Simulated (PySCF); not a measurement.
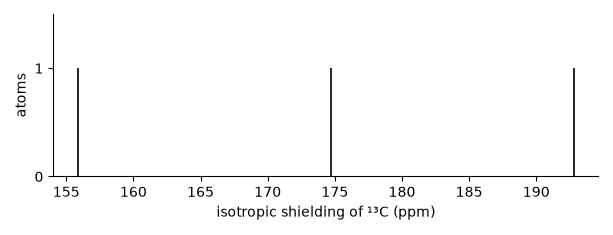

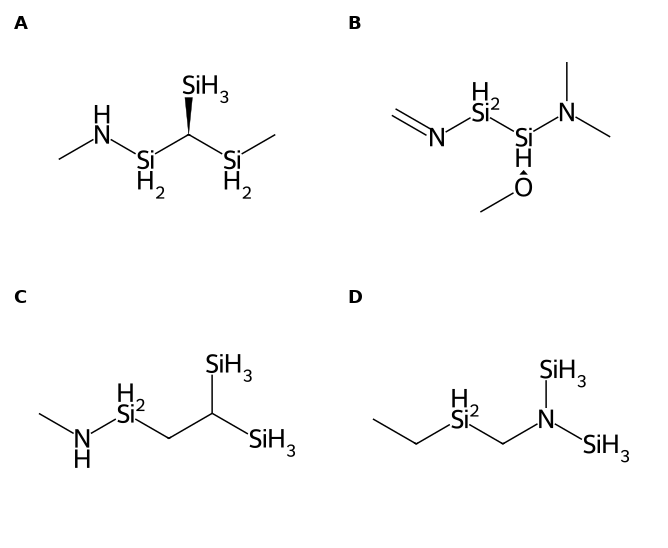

The sticks are computed shieldings of one of the molecules, for one fixed geometry (GFN2-xTB) with near-equal lines merged to their mean. Low shielding means a high chemical shift. Method: GIAO PBE0/pcSseg-1 NMR shielding, non-relativistic, gas phase (PySCF 2.14.0).

Match the spectrum to a structure.

C, `CN[SiH2]CC([SiH3])[SiH3]`. Its 3 C atoms give lines at 155.9, 174.7, 192.8 ppm.

The geometry is semi-empirical. Around Si such bond lengths and angles can be off by a tenth of an ångström or more and by several degrees, and values that hang on the shape move with them.

Run times: 4 timed runs behind this (PBE0/pcSseg-1 NMR shielding; inputs of 22 to 23 atoms) took 42 to 52 s of wall time each, on one thread of Arm Neoverse V1 or Arm Neoverse V2. The hosts were shared with other jobs, which can slow a run.
